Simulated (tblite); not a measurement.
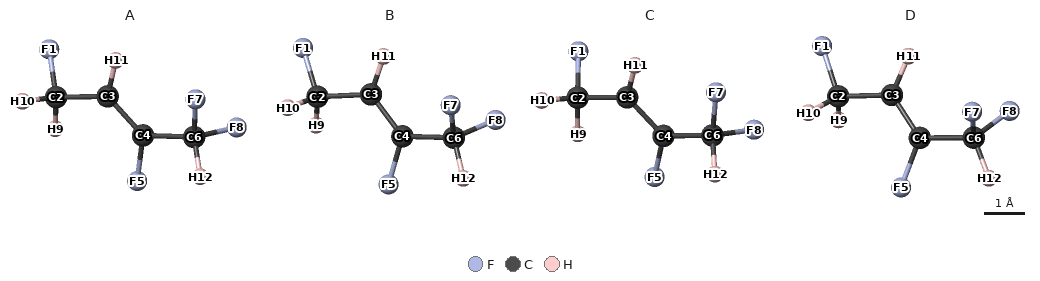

4 geometries from one relaxation of C4H4F4, in shuffled order. The picture is a ball-and-stick view, seen from a free direction.

Computed with tblite, GFN2-xTB geometry optimisation, gas phase. 

**Order the frames from highest to lowest energy.**

C, A, B, D. They are steps 0, 24, 38, 65, at +10.9 kcal/mol, +1.26 kcal/mol, +0.40 kcal/mol relative to the last. The energy falls by 10.9 kcal/mol in 65 geometry steps. The largest move after the best rigid fit is that of F5, 0.94 Å. Largest moves by element: F 0.94 Å, H 0.89 Å, C 0.31 Å. Near-neighbour distances that change, for instance: C6–F8 1.398 → 1.355 Å, C2–H9 1.139 → 1.096 Å, C4–C6 1.471 → 1.506 Å, C4–F5 1.383 → 1.351 Å. Among the angles between lasting bonds that change: F5–C4–C6 119.8° → 113.2°, C4–C6–F8 105.3° → 110.9°, C3–C4–C6 120.4° → 125.3°. Among other motions, groups turn about C4–C6 by about 55°, C2–C3 by about 55°. Cost: 0.5 s on 1 thread of Arm Neoverse N1 (shared host).
